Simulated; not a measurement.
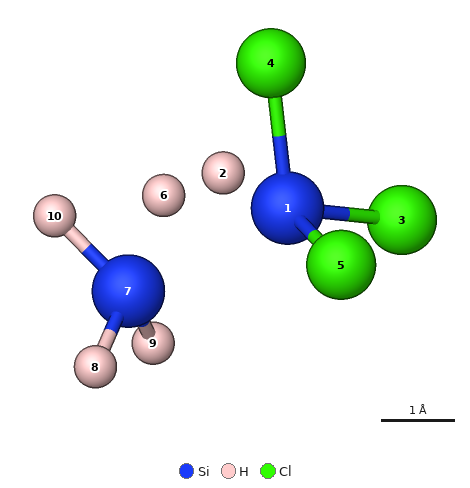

The starting structure (ball-and-stick view, seen at a tilt; atoms are numbered from 1 in the order of the input).

Si2H5Cl3: geometry relaxation

Si2H5Cl3, computed with RKS B3LYP-D4/def2-SVP.

The input holds or restrains some coordinates. It belongs to a series of runs on one base structure; here: pulled along the bonds that form and break, towards end B. Figures and captions count atoms from 1; the log counts them from 0 in places.

Input
```yaml
crystal:
  periodic: [false, false, false]
  atoms:
    - { symbol: Si, position_ang: [-0.8634, -0.7369, -0.5312] }
    - { symbol: H, position_ang: [0.5852, -0.9826, 0.647] }
    - { symbol: Cl, position_ang: [0.1075, -2.2517, -1.5343] }
    - { symbol: Cl, position_ang: [-1.9162, -1.6085, 1.0075] }
    - { symbol: Cl, position_ang: [-2.3193, -0.1516, -1.8465] }
    - { symbol: H, position_ang: [1.2272, -0.3653, 1.0388] }
    - { symbol: Si, position_ang: [0.6332, 1.2331, 0.2365] }
    - { symbol: H, position_ang: [0.2171, 2.5311, -0.3439] }
    - { symbol: H, position_ang: [1.9435, 0.9651, -0.3408] }
    - { symbol: H, position_ang: [0.3852, 1.3673, 1.6667] }
basis:
  gaussian: { orbitals: def2-SVP }
hamiltonian:
  xc: b3lyp
  dispersion: d4
relax:
  f_tol: 0.15
  max_steps: 25
  restrain:
    - { distance: [0, 6], at: 2.22, k: 30.0 }
    - { distance: [5, 1], at: 0.62, k: 30.0 }
    - { distance: [0, 1], at: 2.72, k: 30.0 }
    - { distance: [5, 6], at: 2.72, k: 30.0 }
```

Launched with:
```bash
dft run input.yaml --threads 2 --pin off --max-ram 3072MiB --backend cpu --events-out ev --progress --plain --runs-dir out
```

What the program printed
```
The last accepted step is kept in [file] (removed where the run ends without a failure and the disk answers)
Engine: dft, aarch64-unknown-linux-gnu
Functional definition: B3LYP
  parameter a0 = 0.2
  parameter ax = 0.72
  parameter ac = 0.81
  exchange = (1 - a0 - ax)*slater_x + ax*b88_x + a0*exact_x
  correlation = (1 - ac)*vwn_rpa_c + ac*lyp_c
1138 factors; integrals over basis functions are off by at most 3.9e-4 eV
mean field evaluation 1: about -53390.0828 eV, gradient 1.8e1 eV
mean field evaluation 2: about -53389.8907 eV, gradient 2.0e1 eV
mean field evaluation 4: about -53390.9817 eV, gradient 5.6e-1 eV
mean field evaluation 8: about -53390.9794 eV, gradient 5.8e-3 eV
mean field -53390.97944616 eV, -1962.0823049408 hartree, gradient 2.7e-5 eV, S^2 0.000000; 0 other end points of the search recorded, 0 dependent functions left out
the calculation of the forces begins
reference -53390.97972717 eV, -1962.0823152675 hartree; 42, 42 occupied and 73, 73 virtual orbitals, 1138 factors
relax step   1: F+E_penalty+E_count = -53391.61787676 eV  Δ(F+E_penalty+E_count) = +0.000e0 eV  max|allowed force component| = 3.542e0 eV/Å  E_restraint = 24.89738291 eV  max|allowed force component, restraints' pulls added| = 3.143e1 eV/Å  Δτ_max = 0.0000 Å  (23 SCF iters, accepted)
  distance Si 0 - Si 6 = 2.5904 Å
  distance H 5 - H 1 = 0.9730 Å
  distance Si 0 - H 1 = 1.8833 Å
  distance H 5 - Si 6 = 1.8845 Å
these checks for a lower state are left out or cut short: starts, cluster_reference, orbital_swaps, neighbouring_geometries, increment
1138 factors; integrals over basis functions are off by at most 4.4e-4 eV
mean field evaluation 16: about -53392.1321 eV, gradient 3.9e-1 eV
mean field -53392.13276762 eV, -1962.1246887227 hartree, gradient 8.4e-6 eV, S^2 0.000000; 0 other end points of the search recorded, 0 dependent functions left out
[... from here on the field's lines of each further geometry are left out, up to the last ...]
relax step   2: F+E_penalty+E_count = -53392.74658473 eV  Δ(F+E_penalty+E_count) = -1.129e0 eV  max|allowed force component| = 1.739e0 eV/Å  E_restraint = 10.99035407 eV  max|allowed force component, restraints' pulls added| = 1.690e1 eV/Å  Δτ_max = 0.1948 Å  (26 SCF iters, accepted)
relax step   3: F+E_penalty+E_count = -53392.71634708 eV  Δ(F+E_penalty+E_count) = +3.024e-2 eV  max|allowed force component| = 3.286e0 eV/Å  E_restraint = 3.22317365 eV  max|allowed force component, restraints' pulls added| = 5.710e0 eV/Å  Δτ_max = 0.1945 Å  (26 SCF iters, accepted)
relax step   4: F+E_penalty+E_count = -53393.10002658 eV  Δ(F+E_penalty+E_count) = -3.837e-1 eV  max|allowed force component| = 2.654e0 eV/Å  E_restraint = 0.43822090 eV  max|allowed force component, restraints' pulls added| = 2.563e0 eV/Å  Δτ_max = 0.1949 Å  (23 SCF iters, accepted)
relax step   5: F+E_penalty+E_count = -53393.58975145 eV  Δ(F+E_penalty+E_count) = -4.897e-1 eV  max|allowed force component| = 1.657e0 eV/Å  E_restraint = 0.13436159 eV  max|allowed force component, restraints' pulls added| = 8.218e-1 eV/Å  Δτ_max = 0.1941 Å  (25 SCF iters, accepted)
relax step   6: F+E_penalty+E_count = -53393.65493762 eV  Δ(F+E_penalty+E_count) = -6.519e-2 eV  max|allowed force component| = 1.756e0 eV/Å  E_restraint = 0.12506868 eV  max|allowed force component, restraints' pulls added| = 2.639e-1 eV/Å  Δτ_max = 0.1996 Å  (23 SCF iters, accepted)
relax step   7: F+E_penalty+E_count = -53393.65482751 eV  Δ(F+E_penalty+E_count) = +1.101e-4 eV  max|allowed force component| = 1.820e0 eV/Å  E_restraint = 0.12003295 eV  max|allowed force component, restraints' pulls added| = 1.328e-1 eV/Å  Δτ_max = 0.0573 Å  (23 SCF iters, accepted)
relax step   8: F+E_penalty+E_count = -53393.73331651 eV  Δ(F+E_penalty+E_count) = -7.849e-2 eV  max|allowed force component| = 1.034e0 eV/Å  E_restraint = 0.35759304 eV  max|allowed force component, restraints' pulls added| = 3.560e0 eV/Å  Δτ_max = 0.1951 Å  (23 SCF iters, rejected (line search))
relax step   9: F+E_penalty+E_count = -53393.70175304 eV  Δ(F+E_penalty+E_count) = -4.693e-2 eV  max|allowed force component| = 1.180e0 eV/Å  E_restraint = 0.17328242 eV  max|allowed force component, restraints' pulls added| = 9.536e-1 eV/Å  Δτ_max = 0.0958 Å  (23 SCF iters, rejected (line search))
relax step  10: F+E_penalty+E_count = -53393.67429007 eV  Δ(F+E_penalty+E_count) = -1.946e-2 eV  max|allowed force component| = 1.625e0 eV/Å  E_restraint = 0.13594130 eV  max|allowed force component, restraints' pulls added| = 2.419e-1 eV/Å  Δτ_max = 0.0468 Å  (23 SCF iters, accepted)
relax step  11: F+E_penalty+E_count = -53393.67198991 eV  Δ(F+E_penalty+E_count) = +2.300e-3 eV  max|allowed force component| = 1.809e0 eV/Å  E_restraint = 0.12778108 eV  max|allowed force component, restraints' pulls added| = 4.883e-2 eV/Å  Δτ_max = 0.1000 Å  (22 SCF iters, accepted)
relax step  12: F+E_penalty+E_count = -53393.73702705 eV  Δ(F+E_penalty+E_count) = -6.504e-2 eV  max|allowed force component| = 1.116e0 eV/Å  E_restraint = 0.34115619 eV  max|allowed force component, restraints' pulls added| = 3.881e0 eV/Å  Δτ_max = 0.1463 Å  (23 SCF iters, rejected (line search))
the calculation of the forces begins
reference -53393.05572061 eV, -1962.1586066194 hartree; 42, 42 occupied and 73, 73 virtual orbitals, 1138 factors
relax step  13: F+E_penalty+E_count = -53393.66878631 eV  Δ(F+E_penalty+E_count) = +3.204e-3 eV  max|allowed force component| = 1.922e0 eV/Å  E_restraint = 0.12400768 eV  max|allowed force component, restraints' pulls added| = 4.679e-2 eV/Å  Δτ_max = 0.0214 Å  (23 SCF iters, accepted)
  distance Si 0 - Si 6 = 2.2598 Å
  distance H 5 - H 1 = 0.7012 Å
  distance Si 0 - H 1 = 2.7283 Å
  distance H 5 - Si 6 = 2.7248 Å
1138 factors; integrals over basis functions are off by at most 4.7e-4 eV
mean field evaluation 96: about -53393.0554 eV, gradient 3.1e-5 eV
```

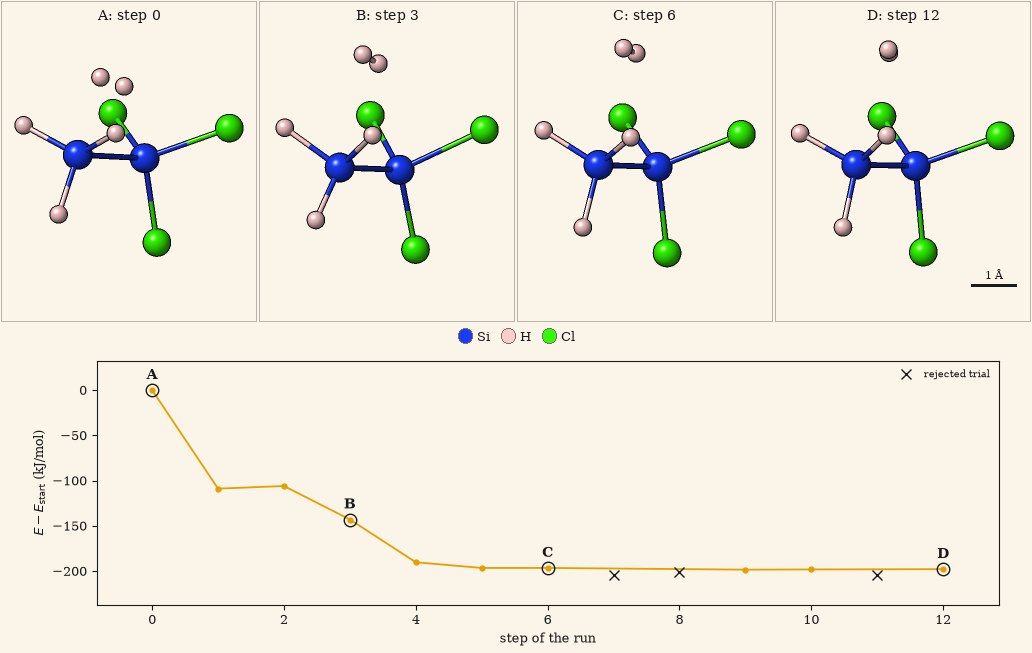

Frames of the restrained relaxation (ball-and-stick view, seen at a tilt) above the curves, on which the letters mark them (the first geometry is step 0 here and step 1 in the log).

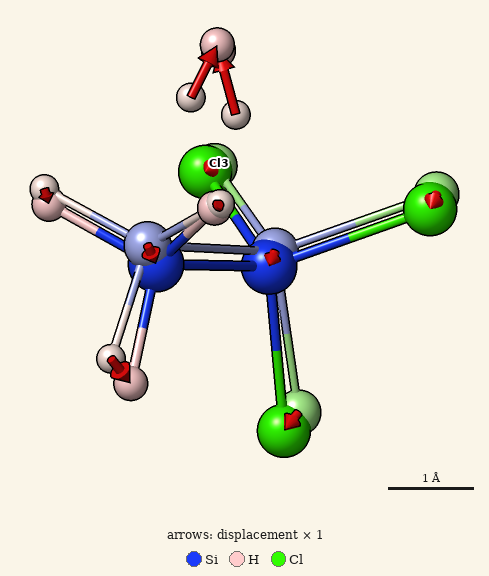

Start (faint) and end (solid) with the displacements as red arrows, at true length (ball-and-stick view, seen at a tilt). The two geometries are laid on each other by the best rigid fit. The largest move after the best rigid fit is that of H2, 0.79 Å. Largest moves by element: H 0.79 Å, Cl 0.30 Å, Si 0.30 Å. Among the contacts that change: Si1–Si7 2.590 → 2.260 Å, H2–H6 0.973 → 0.701 Å, Si7–H10 1.458 → 1.489 Å, Si1–Cl5 2.047 → 2.073 Å. New bonds form: H2–H6 (0.97 → 0.70 Å). Among the angles that change: H9–Si7–H10 124.0° → 110.4°, Si1–Si7–H8 112.8° → 107.7°, Si1–Si7–H9 105.2° → 109.7°. After 12 geometry steps the energy has fallen by 197.9 kJ/mol. Largest force component: 3.5 eV/Å at the start, 1.9 eV/Å at the end. The line search rejected the trial steps at points 7, 8, 11 (counted from 0) and went back. (Atoms are counted from 1 in the order of the input.)

```
mean field -53393.05544758 eV, -1962.1585965858 hartree, gradient 4.9e-5 eV, S^2 0.000000; 1 other end points of the search recorded, 0 dependent functions left out
the calculation of the forces begins
reference -53393.05572061 eV, -1962.1586066194 hartree; 42, 42 occupied and 73, 73 virtual orbitals, 1138 factors
Total energy: -53393.66905934 eV, -1962.1811464019 hartree
Atom 0 at    -0.896620    -0.524915    -0.573228 Å, force    -0.885231    -0.840494    -0.470320 eV/Å
Atom 1 at     1.210910    -1.362227     0.943612 Å, force    -0.278455    -1.676811    -1.704195 eV/Å
Atom 2 at     0.184970    -2.040729    -1.489805 Å, force     0.003354     0.000508     0.016375 eV/Å
Atom 3 at    -1.936524    -1.336599     1.021633 Å, force     0.001746    -0.007786     0.002394 eV/Å
Atom 4 at    -2.296480     0.122210    -1.959194 Å, force    -0.002893     0.006776    -0.007023 eV/Å
Atom 5 at     1.346655    -0.910187     1.462163 Å, force     0.524931     1.474438     1.922474 eV/Å
Atom 6 at     0.394782     1.219981     0.054720 Å, force     0.627995     1.044723     0.243339 eV/Å
Atom 7 at    -0.180794     2.453109    -0.555156 Å, force    -0.000861    -0.001994     0.003612 eV/Å
Atom 8 at     1.783808     1.021879    -0.441999 Å, force     0.007535     0.006884    -0.003765 eV/Å
Atom 9 at     0.389291     1.357477     1.537055 Å, force     0.001877    -0.006245    -0.002891 eV/Å
Dipole moment:     0.239997     0.228863     0.138051 e Å
```

Trajectory as extended XYZ (Å, eV, eV/Å), 13 frames, from step=1 to step=13
```
10
Properties=species:S:1:pos:R:3:forces:R:3 step=1 energy=-53391.61788
Si   -0.8634   -0.7369   -0.5312   -0.5195   1.8484  -0.7515
H     0.5852   -0.9826    0.6470    3.5423   1.6694   2.4635
Cl    0.1075   -2.2517   -1.5343    0.4714  -0.2094  -0.0022
Cl   -1.9162   -1.6085    1.0075    0.0327  -0.1235   0.5094
Cl   -2.3193   -0.1516   -1.8465   -0.4734   0.3719  -0.4761
H     1.2272   -0.3653    1.0388   -1.2355  -3.4490  -0.2941
Si    0.6332    1.2331    0.2365   -2.4562   0.1386  -1.9683
H     0.2171    2.5311   -0.3439   -0.0700   0.4031  -0.1444
H     1.9435    0.9651   -0.3408    0.5868  -0.3767   0.0502
H     0.3852    1.3673    1.6667    0.1215  -0.2729   0.6136
10
Properties=species:S:1:pos:R:3:forces:R:3 step=2 energy=-53392.74659
Si   -0.9193   -0.6539   -0.5913    1.3023  -0.3670   1.1612
H     0.7392   -0.9751    0.7661    0.4904  -0.6332   0.4883
Cl    0.1073   -2.2464   -1.5310    0.0376   0.5596   0.2580
Cl   -1.9128   -1.6054    1.0059    0.3164   0.3859  -0.1268
Cl   -2.3332   -0.1439   -1.8596   -1.6452   0.8285  -1.5282
H     1.2503   -0.5313    1.0910    0.5258  -0.4933   0.5318
Si    0.5360    1.2766    0.1508   -0.0835  -1.7390   0.2932
H     0.2109    2.5499   -0.3526   -0.6665   1.5859  -0.8448
H     1.9357    0.9648   -0.3378   -0.4098   0.0129   0.2559
H     0.3859    1.3647    1.6582    0.1325  -0.1403  -0.4885
10
Properties=species:S:1:pos:R:3:forces:R:3 step=3 energy=-53392.71635
Si   -0.9532   -0.5659   -0.6344    1.5511  -1.9629   1.6988
H     0.8748   -1.0456    0.8864   -2.8230  -3.0141  -1.7243
Cl    0.1016   -2.2224   -1.5224   -0.1989   1.0756   0.3322
Cl   -1.9024   -1.5888    0.9938    0.4343   0.7813  -0.4972
Cl   -2.3735   -0.1233   -1.8970   -1.8512   0.8822  -1.7052
H     1.3301   -0.6660    1.1817    3.2860   2.3562   2.2157
Si    0.4316    1.2915    0.0655    1.7007  -2.0846   1.7575
H     0.1913    2.5869   -0.3754   -0.8428   1.9305  -1.0500
H     1.9121    0.9702   -0.3304   -1.1386   0.1548   0.1634
H     0.3876    1.3633    1.6321   -0.1176  -0.1191  -1.1909
10
Properties=species:S:1:pos:R:3:forces:R:3 step=4 energy=-53393.10003
Si   -0.9620   -0.5038   -0.6511    0.1331  -2.5475   0.6491
H     0.9825   -1.1479    0.9883   -2.3762  -2.3874  -1.5118
Cl    0.0966   -2.1646   -1.5118   -0.1656   1.0915   0.2284
Cl   -1.8846   -1.5430    0.9736    0.3415   0.8367  -0.4470
Cl   -2.4307   -0.0879   -1.9511   -0.7871   0.5668  -0.7577
H     1.4486   -0.7680    1.2981    2.6540   1.9657   1.8116
Si    0.3700    1.2665    0.0222    2.1462  -0.1814   1.7145
H     0.1538    2.6202   -0.4119   -0.6655   0.7973  -0.6872
H     1.8547    0.9732   -0.3324   -1.0258   0.0324   0.0082
H     0.3711    1.3553    1.5759   -0.2546  -0.1742  -1.0081
10
Properties=species:S:1:pos:R:3:forces:R:3 step=5 energy=-53393.58975
Si   -0.9378   -0.5057   -0.6251   -0.6387  -1.6230  -0.1946
H     1.0614   -1.3092    1.0619   -1.2721  -1.6570  -0.8804
Cl    0.2144   -2.0212   -1.5457   -0.3774   0.5131   0.2633
Cl   -1.8727   -1.3811    1.0480    0.2262   0.2654  -0.4857
Cl   -2.4110    0.0337   -1.9547   -0.1092   0.0906  -0.1059
H     1.4981   -0.8534    1.3720    1.5089   1.4044   1.1187
Si    0.3621    1.2276    0.0220    1.2774   1.0490   0.7700
H     0.0064    2.5678   -0.5205   -0.2290  -0.0985  -0.1610
H     1.7856    0.9294   -0.3875   -0.3662   0.0695   0.0558
H     0.2937    1.3120    1.5294   -0.0200  -0.0136  -0.3802
10
Properties=species:S:1:pos:R:3:forces:R:3 step=6 energy=-53393.65494
Si   -0.9104   -0.5051   -0.6046   -0.6821  -1.0735  -0.3063
H     1.0720   -1.3542    1.0714   -1.2364  -1.7561  -0.9974
Cl    0.1920   -1.9961   -1.5478   -0.0714   0.0902   0.0076
Cl   -1.8649   -1.3806    1.0187   -0.0205   0.0419  -0.0703
Cl   -2.3638    0.1220   -1.9272   -0.0909   0.0563  -0.0876
H     1.4772   -0.8832    1.3964    1.4833   1.5387   1.2308
Si    0.3939    1.2216    0.0469    0.7231   0.9462   0.3383
H    -0.1306    2.4525   -0.6088    0.0288   0.0421   0.0172
H     1.8038    0.9658   -0.3798   -0.1158   0.0729   0.0013
H     0.3308    1.3575    1.5346   -0.0181   0.0411  -0.1335
10
Properties=species:S:1:pos:R:3:forces:R:3 step=7 energy=-53393.65483
Si   -0.9120   -0.5129   -0.5868   -0.7626  -0.9485  -0.4184
H     1.1148   -1.3591    1.0337   -1.1595  -1.8201  -1.1708
Cl    0.1875   -2.0083   -1.5192   -0.0425   0.0364  -0.0100
Cl   -1.9106   -1.3740    1.0103   -0.0111   0.0123   0.0036
Cl   -2.3386    0.1366   -1.9355   -0.0487   0.0236  -0.0575
H     1.4857   -0.8868    1.3926    1.3958   1.6068   1.4089
Si    0.3895    1.2191    0.0540    0.6858   0.9529   0.3097
H    -0.1436    2.4420   -0.6069    0.0127   0.0561   0.0085
H     1.7956    0.9733   -0.3793   -0.0594   0.0526  -0.0097
H     0.3316    1.3701    1.5370   -0.0105   0.0279  -0.0642
10
Properties=species:S:1:pos:R:3:forces:R:3 step=8 energy=-53393.73332 accepted=F
Si   -0.9066   -0.5290   -0.5542   -0.9698  -0.7122  -0.5915
H     1.2515   -1.3883    0.8975    0.2332   0.1010   0.3337
Cl    0.1749   -2.0323   -1.4826    0.0304  -0.0664  -0.0270
Cl   -1.9658   -1.3570    1.0136    0.0042  -0.0210   0.0629
Cl   -2.2977    0.1518   -1.9437    0.0512  -0.0517   0.0499
H     1.3940   -0.8942    1.4678   -0.0066  -0.2993  -0.0998
Si    0.3862    1.2178    0.0606    0.6114   1.0343   0.2163
H    -0.1594    2.4364   -0.5999   -0.0236   0.0213   0.0003
H     1.7830    0.9987   -0.3935    0.0572  -0.0002  -0.0205
H     0.3400    1.3961    1.5343    0.0124  -0.0058   0.0757
10
Properties=species:S:1:pos:R:3:forces:R:3 step=9 energy=-53393.70175 accepted=F
Si   -0.9062   -0.5230   -0.5695   -0.8910  -0.8112  -0.5187
H     1.1819   -1.3807    0.9687   -0.3641  -1.1800  -0.9166
Cl    0.1794   -2.0210   -1.5065    0.0078  -0.0201  -0.0044
Cl   -1.9345   -1.3657    1.0142   -0.0017  -0.0076   0.0316
Cl   -2.3165    0.1421   -1.9387    0.0060  -0.0119   0.0063
H     1.4314   -0.8915    1.4331    0.5977   0.9776   1.1452
Si    0.3887    1.2193    0.0563    0.6415   1.0108   0.2488
H    -0.1510    2.4419   -0.6015   -0.0115   0.0262   0.0014
H     1.7896    0.9924   -0.3904    0.0107   0.0150  -0.0110
H     0.3372    1.3862    1.5340    0.0047   0.0011   0.0175
10
Properties=species:S:1:pos:R:3:forces:R:3 step=10 energy=-53393.67429
Si   -0.9066   -0.5202   -0.5773   -0.8582  -0.8572  -0.4928
H     1.1478   -1.3750    1.0045   -0.7713  -1.6254  -1.1768
Cl    0.1817   -2.0148   -1.5188   -0.0061   0.0004   0.0058
Cl   -1.9200   -1.3696    1.0145   -0.0016  -0.0020   0.0137
Cl   -2.3267    0.1374   -1.9366   -0.0104   0.0035  -0.0083
H     1.4531   -0.8896    1.4163    1.0069   1.4197   1.4054
Si    0.3896    1.2191    0.0542    0.6502   1.0130   0.2623
H    -0.1458    2.4450   -0.6022   -0.0035   0.0199   0.0050
H     1.7923    0.9877   -0.3883   -0.0075   0.0216  -0.0081
H     0.3347    1.3801    1.5335    0.0015   0.0066  -0.0062
10
Properties=species:S:1:pos:R:3:forces:R:3 step=11 energy=-53393.67199
Si   -0.9005   -0.5228   -0.5740   -0.8711  -0.8470  -0.4789
H     1.1947   -1.3670    0.9567   -0.3736  -1.6627  -1.5894
Cl    0.1876   -2.0360   -1.4866   -0.0023  -0.0042  -0.0046
Cl   -1.9350   -1.3454    1.0187   -0.0037   0.0093   0.0020
Cl   -2.3018    0.1254   -1.9589    0.0075  -0.0039   0.0053
H     1.3635   -0.9047    1.4581    0.6215   1.4609   1.8092
Si    0.3960    1.2194    0.0514    0.6076   1.0588   0.2574
H    -0.1771    2.4552   -0.5569    0.0008  -0.0101   0.0075
H     1.7859    1.0233   -0.4428    0.0071  -0.0044  -0.0062
H     0.3867    1.3525    1.5341    0.0062   0.0034  -0.0023
10
Properties=species:S:1:pos:R:3:forces:R:3 step=12 energy=-53393.73703 accepted=F
Si   -0.8920   -0.5278   -0.5673   -0.8896  -0.8341  -0.4782
H     1.2814   -1.3395    0.8741    0.1729  -0.0033   0.2863
Cl    0.1907   -2.0603   -1.4563   -0.0036  -0.0036  -0.0103
Cl   -1.9513   -1.3174    1.0268    0.0039   0.0089  -0.0078
Cl   -2.2742    0.1122   -1.9769    0.0212  -0.0078   0.0179
H     1.2323   -0.9300    1.5178    0.0898  -0.2086  -0.0599
Si    0.4019    1.2191    0.0520    0.5986   1.1158   0.2522
H    -0.2060    2.4616   -0.5149    0.0188  -0.0589   0.0174
H     1.7784    1.0503   -0.4928   -0.0180  -0.0112   0.0129
H     0.4389    1.3318    1.5372    0.0061   0.0026  -0.0305
10
Properties=species:S:1:pos:R:3:forces:R:3 step=13 energy=-53393.66879
Si   -0.8966   -0.5249   -0.5732   -0.8852  -0.8405  -0.4703
H     1.2109   -1.3622    0.9436   -0.2785  -1.6768  -1.7042
Cl    0.1850   -2.0407   -1.4898    0.0034   0.0005   0.0164
Cl   -1.9365   -1.3366    1.0216    0.0017  -0.0078   0.0024
Cl   -2.2965    0.1222   -1.9592   -0.0029   0.0068  -0.0070
H     1.3467   -0.9102    1.4622    0.5249   1.4744   1.9225
Si    0.3948    1.2200    0.0547    0.6280   1.0447   0.2433
H    -0.1808    2.4531   -0.5552   -0.0009  -0.0020   0.0036
H     1.7838    1.0219   -0.4420    0.0075   0.0069  -0.0038
H     0.3893    1.3575    1.5371    0.0019  -0.0062  -0.0029
```

Key numbers

```csv
quantity,value
outcome,converged under the restraints of the input
total energy,−53393.6691 eV
mean-field energy,−53393.0557 eV
"largest force (length of the vector) at the end, held atoms and coordinates included",2.479 eV/Å
hardware,"2 threads of Arm Neoverse V1, 24 GiB of memory available, shared host"
wall time,51 s (CPU time 99 s)
peak memory,0.3 GiB
```
